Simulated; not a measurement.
# CdAgC4N4: what a guessed cell relaxes into, part 2 of 3

Where does this trial cell of CdAgC4N4 go when cell and atoms are let free?

DFT PBE, scalar-relativistic, plane waves, PAW. Earlier steps stand in the parts before.

## Step 4: Rough relaxation on the coarse mesh

File input.yaml:

```yaml
crystal:
  lattice:
    - [6.1077885, 0.0, 0.0]
    - [0.0, 6.1077885, 0.0]
    - [0.0, 0.0, 6.1077885]
  atoms:
    - { symbol: Cd, position: [0.5, 0.5, 0.5] }
    - { symbol: Ag, position: [0.0, 0.0, 0.0], spin: 1.0 }
    - { symbol: C, position: [0.19113338, 0.19113338, 0.19113338] }
    - { symbol: C, position: [0.19113338, 0.80886662, 0.80886662] }
    - { symbol: C, position: [0.80886662, 0.19113338, 0.80886662] }
    - { symbol: C, position: [0.80886662, 0.80886662, 0.19113338] }
    - { symbol: "N", position: [0.30172984, 0.30172984, 0.30172984] }
    - { symbol: "N", position: [0.30172984, 0.69827016, 0.69827016] }
    - { symbol: "N", position: [0.69827016, 0.30172984, 0.69827016] }
    - { symbol: "N", position: [0.69827016, 0.69827016, 0.30172984] }
basis:
  ecutwfc: 420
kpoints:
  mp_grid: { grid: [4, 4, 4] }
hamiltonian:
  xc: pbe
scf:
  occupations: { method: gaussian, width: 0.1 }
  lower_state_search: "off"
output:
  forces: true
  stress: true
  eigenvalues: true
  populations: true
magnetization:
  spin_polarized: true
relax:
  adjacent_minimum: "off"
  f_tol: 0.04
  max_steps: 70
  cell: { stress_tol: 0.4 }
```

Launch:

```sh
$ dft run input.yaml --threads 1 --pin off --max-ram 2560MiB --backend cpu --events-out ev --progress --plain --runs-dir out
```

What it wrote:

```text
Warning: RAYON_NUM_THREADS=1 ignored (pool sized by the plan → 1); use --threads N
Engine: dft, x86_64-unknown-linux-gnu
Pseudopotentials: kind: paw
Pseudopotential: Cd, paw, valence charge 20, recommended cutoff 420 eV (normal), Cd.paw
Pseudopotential: Ag, paw, valence charge 19, recommended cutoff 420 eV (normal), Ag.paw
Pseudopotential: C, paw, valence charge 4, recommended cutoff 420 eV (normal), C.paw
Pseudopotential: N, paw, valence charge 5, recommended cutoff 420 eV (normal), N.paw
Functional definition: PBE
  parameter kappa = 0.804
  parameter beta = 0.06672455060314922
  exchange = pbe_x(kappa = kappa, mu = beta*pi^2/3)
  correlation = pbe_c(beta = beta)
Crystal: 10 atoms, lattice volume = 227.852 Å³
Basis set: ecut = 420 eV, 4457 PW (Γ), exchange–correlation on 90×90×90 points (8 copies of the dense FFT grid, shifted against one another)
Bands: 48, of which v1, the nominal top of the filled ones, is band 38 counted from 1 (37 counted from 0)
Symmetry: 24 space group operations
Space group: P-43m (ITA 215), of the structure as read, at distance tolerance 6.1e-5 Å
Magnetic group: BNS 215.70 (UNI 1572), of the structure as read, at distance tolerance 6.1e-5 Å
k-points: 10 of 64 (time reversal used)
Non-local potential: Cd, projectors of the file, l = 0: 3, l = 1: 2, l = 2: 2, l = 3: 1
Non-local potential: Ag, projectors of the file, l = 0: 3, l = 1: 2, l = 2: 2, l = 3: 1
Non-local potential: C, projectors of the file, l = 0: 2, l = 1: 2, l = 2: 1
Non-local potential: N, projectors of the file, l = 0: 2, l = 1: 2, l = 2: 1
PAW form: soft (Blöchl's): semilocal exchange-correlation on the pseudo side does not see the compensation charge
PAW one-centre angular grid: Cd, 590 points (default); XC on 64 Gauss nodes
PAW one-centre angular grid: Ag, 590 points (default); XC on 64 Gauss nodes
PAW one-centre angular grid: C, 110 points (default); XC on 64 Gauss nodes
PAW one-centre angular grid: N, 110 points (default); XC on 64 Gauss nodes
Initial density: superposition of atomic densities (chi_scale 0.1, normalization cell, long waves kept (reshape's long-wave potential 0.03 eV rms))
Starting moments: Σ|m| = 1 μB on 1 of 10 sites
Initial wavefunctions: pseudopotential atomic-orbital guess
Functional: x = pbe(κ = 0.804, μ = 0.2195149727645171), c = pbe(β = 0.06672455060314922)
SCF iter   1: F=—  HF=-18382.112664 eV  |F-HF|=—  |Δ(HF+E_count)|=         —  Δρ=4.49e-2 (↑4.49e-2 ↓3.96e-2)  dr2=1.22e1  dr2_m=2.17e-1  M=1.000 μB ∫|m|=1.000 μB  β_m=0.30  ethr=3.10e-3  ⟨swp⟩=6.8  Hψ=4080  notcnv=0
preconditioner: auto → none  [metal: Δε(μ)=0.006 eV  Ē_g=12.169 eV  σ=0.100 eV  W_gap=0.03  n_scr=32 (ndim 8)  ℏωp=18.9 eV  f_vac=0.307  D(μ)=12.73/eV (n_scr^D=122)  sad-step TF]
SCF iter   2: F=—  HF=-18379.845390 eV  |F-HF|=—  |Δ(HF+E_count)|=    2.27e0  Δρ=3.00e-2 (↑3.00e-2 ↓2.68e-2)  dr2=5.51e0  dr2_m=1.57e-1  M=0.999 μB ∫|m|=1.000 μB  β_m=0.30  ethr=3.10e-3  ⟨swp⟩=2.0  Hψ=1821  notcnv=0  defer=20
SCF iter   3: F=—  HF=-18377.981680 eV  |F-HF|=—  |Δ(HF+E_count)|=    1.86e0  Δρ=1.27e-2 (↑1.27e-2 ↓7.66e-3)  dr2=6.62e-1  dr2_m=9.62e-2  M=0.998 μB ∫|m|=0.998 μB  β_m=0.30  ethr=3.10e-3  ⟨swp⟩=3.0  Hψ=2041  notcnv=0  defer=20
SCF iter   4: F=—  HF=-18377.889992 eV  |F-HF|=—  |Δ(HF+E_count)|=   9.17e-2  Δρ=8.26e-3 (↑7.18e-3 ↓8.26e-3)  dr2=1.53e-1  dr2_m=7.15e-2  M=0.993 μB ∫|m|=0.993 μB  β_m=0.30  ethr=8.83e-4  ⟨swp⟩=3.0  Hψ=1744  notcnv=0  defer=20
SCF iter   5: F=—  HF=-18377.887412 eV  |F-HF|=—  |Δ(HF+E_count)|=   2.58e-3  Δρ=4.49e-3 (↑4.32e-3 ↓4.49e-3)  dr2=1.64e-2  dr2_m=3.67e-2  M=0.994 μB ∫|m|=0.994 μB  β_m=0.30  ethr=2.04e-4  ⟨swp⟩=2.0  Hψ=1852  notcnv=0  defer=20
SCF iter   6: F=—  HF=-18377.893180 eV  |F-HF|=—  |Δ(HF+E_count)|=   5.77e-3  Δρ=3.18e-3 (↑3.14e-3 ↓3.18e-3)  dr2=2.21e-3  dr2_m=2.02e-2  M=0.993 μB ∫|m|=0.993 μB  β_m=0.30  ethr=2.18e-5  ⟨swp⟩=2.2  Hψ=1431  notcnv=0  defer=20
SCF iter   7: F=—  HF=-18377.896485 eV  |F-HF|=—  |Δ(HF+E_count)|=   3.31e-3  Δρ=2.37e-3 (↑2.26e-3 ↓2.37e-3)  dr2=3.96e-4  dr2_m=1.11e-2  M=0.993 μB ∫|m|=0.993 μB  β_m=0.30  ethr=2.94e-6  ⟨swp⟩=2.3  Hψ=1689  notcnv=0  defer=20
Mixer restart at iter 7: flushing history
spin-set hold released at iteration 7 (site moments contracting): the magnetisation degrees of freedom join the quasi-Newton model from the next iteration; the mixer history was flushed
SCF iter   8: F=—  HF=-18377.897972 eV  |F-HF|=—  |Δ(HF+E_count)|=   1.49e-3  Δρ=1.73e-3 (↑1.68e-3 ↓1.73e-3)  dr2=1.38e-4  dr2_m=6.06e-3  M=0.993 μB ∫|m|=0.993 μB  β_m=0.65  ethr=5.28e-7  ⟨swp⟩=2.2  Hψ=1418  notcnv=0  defer=20
SCF iter   9: F=—  HF=-18377.900364 eV  |F-HF|=—  |Δ(HF+E_count)|=   2.39e-3  Δρ=4.87e-4 (↑4.04e-4 ↓4.87e-4)  dr2=3.06e-3  dr2_m=2.28e-5  M=0.993 μB ∫|m|=0.993 μB  β_m=0.44  ethr=1.84e-7  ⟨swp⟩=3.0  Hψ=2155  notcnv=0  defer=20
SCF iter  10: F=—  HF=-18377.899841 eV  |F-HF|=—  |Δ(HF+E_count)|=   5.24e-4  Δρ=6.59e-5 (↑6.59e-5 ↓6.25e-5)  dr2=3.07e-5  dr2_m=2.89e-6  M=0.993 μB ∫|m|=0.994 μB  β_m=0.43  ethr=1.84e-7  ⟨swp⟩=3.0  Hψ=1994  notcnv=0  defer=20
SCF iter  11: F=—  HF=-18377.899752 eV  |F-HF|=—  |Δ(HF+E_count)|=   8.81e-5  Δρ=3.03e-5 (↑2.66e-5 ↓3.03e-5)  dr2=1.97e-6  dr2_m=1.29e-6  M=0.993 μB ∫|m|=0.994 μB  β_m=0.51  ethr=4.10e-8  ⟨swp⟩=2.5  Hψ=1536  notcnv=0  defer=20
SCF iter  12: F=—  HF=-18377.899753 eV  |F-HF|=—  |Δ(HF+E_count)|=   9.61e-7  Δρ=1.73e-5 (↑1.73e-5 ↓1.51e-5)  dr2=1.25e-6  dr2_m=2.57e-7  M=0.993 μB ∫|m|=0.994 μB  β_m=0.46  ethr=2.63e-9  ⟨swp⟩=2.1  Hψ=1555  notcnv=0  defer=20
iter 13 did not close the SCF: its close was put off for a magnetic moment that had not settled (scf_convergence_deferred on its scf_iter line)
SCF iter  13: F=-18377.899753 eV  HF=-18377.899753 eV  |F-HF|=9.42e-10  |Δ(HF+E_count)|=   1.38e-8  Δρ=8.52e-6 (↑5.55e-6 ↓8.52e-6)  dr2=9.99e-8  dr2_m=8.57e-8  M=0.993 μB ∫|m|=0.994 μB  β_m=0.47  ethr=1.33e-10  ⟨swp⟩=11.1  Hψ=4759  notcnv=0
iter 14 did not close the SCF: its close was put off for a magnetic moment that had not settled (scf_convergence_deferred on its scf_iter line)
SCF iter  14: F=-18377.899753 eV  HF=-18377.899753 eV  |F-HF|=1.42e-8  |Δ(HF+E_count)|=   6.15e-8  Δρ=3.25e-6 (↑2.97e-6 ↓3.25e-6)  dr2=3.01e-9  dr2_m=1.91e-8  M=0.993 μB ∫|m|=0.994 μB  β_m=0.66  ethr=1.33e-10  ⟨swp⟩=2.5  Hψ=3260  notcnv=0
iter 15 did not close the SCF: its close was put off for a magnetic moment that had not settled (scf_convergence_deferred on its scf_iter line)
SCF iter  15: F=-18377.899754 eV  HF=-18377.899754 eV  |F-HF|=9.28e-10  |Δ(HF+E_count)|=   2.03e-8  Δρ=8.59e-7 (↑7.97e-7 ↓8.59e-7)  dr2=1.07e-10  dr2_m=1.41e-9  M=0.993 μB ∫|m|=0.994 μB  β_m=0.83  ethr=4.02e-12  ⟨swp⟩=1.4  Hψ=2749  notcnv=0
SCF iter  16: F=-18377.899754 eV  HF=-18377.899754 eV  |F-HF|=2.91e-11  |Δ(HF+E_count)|=   1.70e-9  Δρ=2.99e-7 (↑2.99e-7 ↓2.29e-7)  dr2=1.44e-10  dr2_m=1.15e-10  M=0.993 μB ∫|m|=0.994 μB  ethr=1.00e-12  ⟨swp⟩=1.0  Hψ=2580  notcnv=0
SCF 1 converged in 16 iterations: F = -18377.899754 eV  dr2 = 1.44e-10
relax step   1: F+E_penalty+E_count = -18377.89975351 eV  Δ(F+E_penalty+E_count) = +0.000e0 eV  max|allowed force component| = 8.683e-1 eV/Å  Δτ_max = 0.0000 Å  P = +4.163 GPa  Ω = 227.852 Å³  (16 SCF iters, dr2 threshold 1.00e-7 eV, accepted)
[... 20 lines left out ...]
relax step   2: F+E_penalty+E_count = -18378.24204772 eV  Δ(F+E_penalty+E_count) = -3.423e-1 eV  max|allowed force component| = 2.705e-1 eV/Å  Δτ_max = 0.0181 Å  P = +1.361 GPa  Ω = 243.896 Å³  energy of the carried Pulay correction = -2.591e-2 eV  (10 SCF iters, dr2 threshold 1.00e-6 eV, accepted)
[... 18 lines left out ...]
relax step   3: F+E_penalty+E_count = -18378.28652906 eV  Δ(F+E_penalty+E_count) = -4.448e-2 eV  max|allowed force component| = 1.677e-2 eV/Å  Δτ_max = 0.0201 Å  P = +0.256 GPa  Ω = 251.770 Å³  energy of the carried Pulay correction = -3.800e-2 eV  (10 SCF iters, dr2 threshold 1.00e-6 eV, accepted)
[... 11 lines left out ...]
relax step   4: F+E_penalty+E_count = -18378.34738414 eV  Δ(F+E_penalty+E_count) = -6.086e-2 eV  max|allowed force component| = 1.923e-2 eV/Å  Δτ_max = 0.0000 Å  P = +0.574 GPa  Ω = 251.770 Å³  stress off target by 5.74e-1 GPa  SCF on the basis re-selected at this cell (its energy is not comparable with the rows above)  (7 SCF iters)
[... 17 lines left out ...]
relax step   5: F+E_penalty+E_count = -18378.34948914 eV  Δ(F+E_penalty+E_count) = -2.105e-3 eV  max|allowed force component| = 9.298e-3 eV/Å  Δτ_max = 0.0048 Å  P = +0.082 GPa  Ω = 255.251 Å³  energy of the carried Pulay correction = -5.444e-3 eV  (9 SCF iters, dr2 threshold 8.24e-7 eV, accepted)
[... 8 lines left out ...]
relax step   6: F+E_penalty+E_count = -18378.35455687 eV  Δ(F+E_penalty+E_count) = -5.068e-3 eV  max|allowed force component| = 9.553e-3 eV/Å  Δτ_max = 0.0000 Å  P = +0.092 GPa  Ω = 255.251 Å³  stress off target by 9.19e-2 GPa  SCF on the basis re-selected at this cell (its energy is not comparable with the rows above)  (5 SCF iters)
basis re-selected at this cell: Δ(F+E_penalty+E_count) = -5.068e-3 eV, ΔP = +0.010 GPa vs the last step (what re-selecting the basis moved, of the pressure what is left beyond the Pulay correction that the steps carried, after the strain that the cell walked since its last selection, with what the two solves' SCF thresholds leave and, on support functions, any second-order correction that the steps lacked; it is no measure of the basis error at this ecutwfc). This SCF's stress stands 9.19e-2 GPa from its target on what of the cell is left free (relax.cell.stress_tol is 4.00e-1 GPa) and its largest allowed force component is 9.55e-3 eV/Å (relax.f_tol is 4.00e-2 eV/Å): within both
SCF converged after 5 iterations
Magnetization: 0.9993 μB (37.9997 up, 37.0003 down)
Absolute magnetization: 1.0004 μB (∫|ρ↑−ρ↓|, with the PAW one-centre terms)
Spin contamination: 0.0007 ħ² per cell (⟨S²⟩ above its minimum at these occupations)
Per-site moments (μB) at R_I (Å): [(0.009207648003320228, 0.900158124916309), (0.32783895059046675, 0.8846730467906063), (0.02902053580957975, 0.48125936908234634), (0.029020535809579577, 0.4812593690823455), (0.029020535809579605, 0.4812593690823455), (0.029020535809579598, 0.4812593690823455), (0.015409884473825283, 0.48125936908234634), (0.015409884473825243, 0.4812593690823455), (0.015409884473825257, 0.4812593690823455), (0.01540988447382525, 0.4812593690823455)]
Free energy (F): -18378.354557 eV
Harris-Foulkes:  -18378.354557 eV  (|F-HF|=1.29e-8)
Internal energy: -18378.301138 eV  (E = F + TS)
E sigma→0 (E₀):  -18378.327847 eV
Entropy (-TS):   -0.053419 eV (-5.342 meV/atom)
Fermi energy:    -0.869471 eV
--- Per-component energies (eV) ---
  E_band       = -1455.241856
  E_kinetic    = 1876.007428
  E_local      = -12158.833293  (includes V_loc(G=0)·N_el)
  E_nonlocal   = 416.357853
  E_hartree    = 5218.644693
  E_xc         = -776.709291
  E_vxc        = -975.519233  (∫ρ·V_xc dr)
  E_paw        = -8889.248711  (= ΣΔE_a)
  E_vpaw       = -1050.542427  (= ΣTr[D̂ρ^β])
  E_aug_tail   = 0.000733  (compensation charges beyond the density's cutoff)
  E_ewald      = -4064.520549
  E_smearing   = -0.053419  (= −TS)
  E_closure    = 0.000000  (closes the sum)
  Σ components = -18378.354557   (vs F -18378.354557, Δ=0.00e0)
--- Forces (eV/Å), atoms counted from 1 ---
  atom   1  Cd     0.00000000    -0.00000000    -0.00000000
  atom   2  Ag    -0.00000000    -0.00000000    -0.00000000
  atom   3  C      0.00955290     0.00955290     0.00955290
  atom   4  C      0.00955290    -0.00955290    -0.00955290
  atom   5  C     -0.00955290     0.00955290    -0.00955290
  atom   6  C     -0.00955290    -0.00955290     0.00955290
  atom   7  N     -0.00345997    -0.00345997    -0.00345997
  atom   8  N     -0.00345997     0.00345997     0.00345997
  atom   9  N      0.00345997    -0.00345997     0.00345997
  atom  10  N      0.00345997     0.00345997    -0.00345997
  max |Σ_I F_I| component: 6.77e-17 eV/Å
--- Stress (GPa, compression-positive) ---
        0.091903       0.000000      -0.000000
        0.000000       0.091903      -0.000000
       -0.000000      -0.000000       0.091903
  P = ⅓ Tr σ = 0.0919 GPa (0.919 kbar)
--- Band table (eV; the first three rows and the last of 20) ---
  k-point 0 ↑: bands = ["-101.1571", "-91.8079", "-62.2437", "-62.2437", "-62.2437", "-55.2500", "-55.2500", "-55.2500", "-17.0307", "-16.9751", "-16.9751", "-16.9751", "-8.1244", "-8.1244", "-8.1244", "-7.3504", "-7.1873", "-7.1873", "-5.9558", "-5.9558", "-5.9558", "-5.1484", "-4.2678", "-4.2678", "-4.2678", "-4.2281", "-4.2281", "-2.9634", "-2.9634", "-2.9634", "-2.8309", "-2.8309", "-2.8309", "-2.7009", "-2.7009", "-1.2936", "-1.2936", "-1.2936", "4.3721", "4.3721", "4.3721", "4.7933", "5.1375", "5.1375", "5.7351", "5.7351", "5.7351", "6.3228"]
[... 3 lines left out ...]
--- Relaxed structure (4 steps of the walk, 4 accepted, 2 SCFs on fresh bases) ---
  F+E_penalty+E_count = -18378.35455687 eV   max|allowed force component| = 9.553e-3 eV/Å   (the final SCF, on the basis selected at the relaxed cell)
  cell:  # Å, volume = 255.2513 Å³
    - [6.343408405976944, 4.927170774390679e-33, 1.7654357823549661e-34]
    - [-1.0913603018194335e-33, 6.343408405976944, 1.2518544638517033e-32]
    - [-3.414513297236537e-33, 1.9323497108685265e-32, 6.343408405976944]
  atoms:
    - { symbol: Cd, position: [0.5, 0.5, 0.5] }
    - { symbol: Ag, position: [-1.775114139079133e-19, -8.875570695400358e-22, -1.1271974783152614e-19] }
    - { symbol: C, position: [0.19519808032085106, 0.19519808032085106, 0.19519808032085106] }
    - { symbol: C, position: [0.19519808032085106, 0.8048019196791487, 0.8048019196791487] }
    - { symbol: C, position: [0.8048019196791487, 0.19519808032085106, 0.8048019196791487] }
    - { symbol: C, position: [0.8048019196791487, 0.8048019196791487, 0.19519808032085106] }
    - { symbol: N, position: [0.3013852251899011, 0.3013852251899011, 0.3013852251899011] }
    - { symbol: N, position: [0.3013852251899011, 0.698614774810099, 0.698614774810099] }
    - { symbol: N, position: [0.698614774810099, 0.3013852251899011, 0.698614774810099] }
    - { symbol: N, position: [0.698614774810099, 0.698614774810099, 0.3013852251899011] }
--- Löwdin populations: 10 sites ---
  site symbol       q [e]    m [muB]
     0     Cd     18.5007     0.0046
     1     Ag     17.9663     0.3354
     2      C      4.1153     0.1280
     3      C      4.1153     0.1280
     4      C      4.1153     0.1280
     5      C      4.1153     0.1280
     6      N      5.3489     0.0274
     7      N      5.3489     0.0274
     8      N      5.3489     0.0274
     9      N      5.3489     0.0274
  spilling = 0.009013 (of n_electrons = 75.000000)
```

Wall time 2.4 min (1 thread of Intel Xeon at 2.70GHz, shared host); peak memory 0.6 GiB.

Step by step:

```csv
step,energy from step 1 (eV/cell),largest force component (eV/Å),pressure (GPa),volume (Å³)
1,0.0000,0.8683,4.16,227.85
2,-0.3423,0.2705,1.36,243.90
3,-0.3868,0.0168,0.26,251.77
4,-0.4476,0.0192,0.57,251.77
5,-0.4497,0.0093,0.08,255.25
6,-0.4548,0.0096,0.09,255.25
```

Step 1 is the start. Steps 4, 6 each repeat the geometry before them on a plane-wave basis chosen anew, so the energy can jump there without any move.

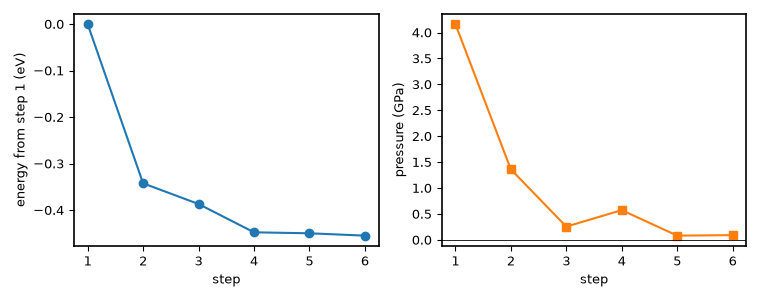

Energy and pressure along the relaxation.

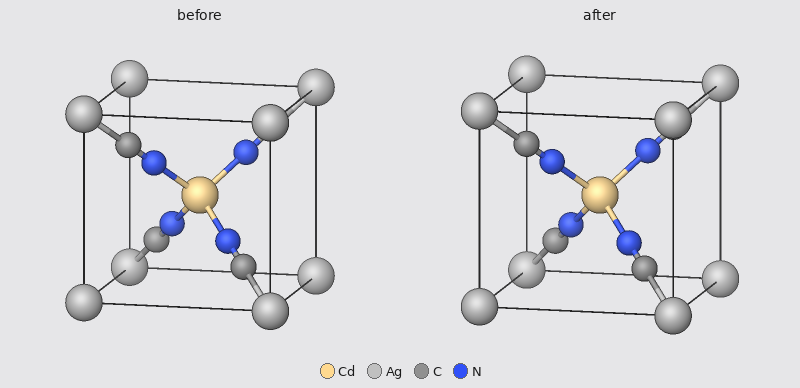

Before and after, at one scale.

|  | before | after | change |
| --- | --- | --- | --- |
| a (Å) | 6.108 | 6.343 | +3.9 % |
| b (Å) | 6.108 | 6.343 | +3.9 % |
| c (Å) | 6.108 | 6.343 | +3.9 % |
| volume (Å³/atom) | 22.79 | 25.53 | +12.0 % |
| shortest distance (Å) | 1.170 | 1.167 | -0.3 % |
| space group (0.01 Å) | P-43m | P-43m | same |

Forces and stress were held to the start's 24 operations: a distortion of lower symmetry was not tested.

By site:

| atom | moment in the atom's sphere (μB) | Löwdin electrons |
| --- | --- | --- |
| Cd1 | 0.01 | 18.50 |
| Ag2 | 0.33 | 17.97 |
| C3 | 0.03 | 4.12 |
| C4 | 0.03 | 4.12 |
| C5 | 0.03 | 4.12 |
| C6 | 0.03 | 4.12 |
| N7 | 0.02 | 5.35 |
| N8 | 0.02 | 5.35 |
| N9 | 0.02 | 5.35 |
| N10 | 0.02 | 5.35 |

The Löwdin counts miss 0.68 of the 75 electrons, which the atomic orbitals do not span, so they are no charges.

[end of part 2 of 3]
